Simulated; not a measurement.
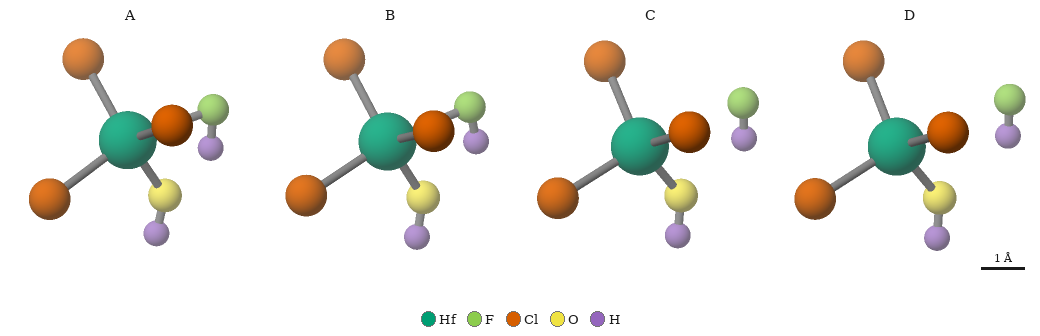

4 geometries from one relaxation of HfH₂OCl₃F, in shuffled order. A ball-and-stick model, seen at a tilt.

The run was meant to prepare an end point of a later path (reaction) calculation, from a guessed geometry; whether the relaxed structure still is that end point isn't judged here.

Method: RKS PBE0/def2-SVP. (no spin polarisation; force threshold 0.03 eV/Å; at most 50 steps)

> Put them in the order of the run, from the start to the converged end.

D, C, B, A. They are steps 0, 1, 3, 9, at +0.402 eV, +0.234 eV, +0.057 eV relative to the last. The atom that moves furthest after the best rigid fit is an H atom (0.56 Å). By element the largest moves are H 0.56 Å, F 0.54 Å, Cl 0.36 Å, Hf 0.31 Å, O 0.16 Å. Some distances before and after: F–Hf 3.171 → 2.337 Å, H–Hf 3.149 → 2.400 Å, F–H 0.926 → 0.979 Å, Hf–O 2.015 → 1.999 Å. New bonds form, among them: F–Hf (3.17 → 2.34 Å). Bond angles that change, for instance: Cl–Hf–O 104.7° → 96.1°, Cl–Hf–O 111.8° → 117.5°, Cl–Hf–O 113.7° → 117.2°. After 8 accepted moves (9 points after the start) the energy has fallen by 0.402 eV. The largest force component goes from 1.4 to 0.019 eV/Å. The line search rejected the trial step at point 6 of the run, counted from 0. The run took 17 s on 4 threads of Intel(R) Xeon(R) 6975P-C (Granite Rapids), with other jobs on the host, peak memory 0.34 GiB.

Limits of the set-up: the start holds two separate molecules, 2.2 Å apart at their closest, whose relative position is a soft coordinate and is computed without a dispersion correction.
